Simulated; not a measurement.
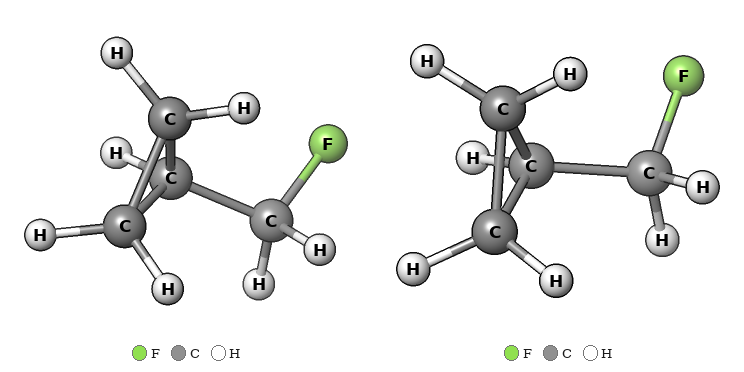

Simulated data, not a measurement (program: the program).

Both panels show the same species.

Which formula does it have?

C₄H₇F, 12 atoms: 4 carbon, 7 hydrogen and 1 fluorine.

What is its SMILES?

FCC1CC1

Name functional groups in it.

Among them: C–F bond.

A run of the PBE0-D4/def2-TZVP relaxation behind this (12 atoms in its input) took 20 s on 4 threads of Arm Neoverse V1. The host was shared with other jobs. The program was a development build.
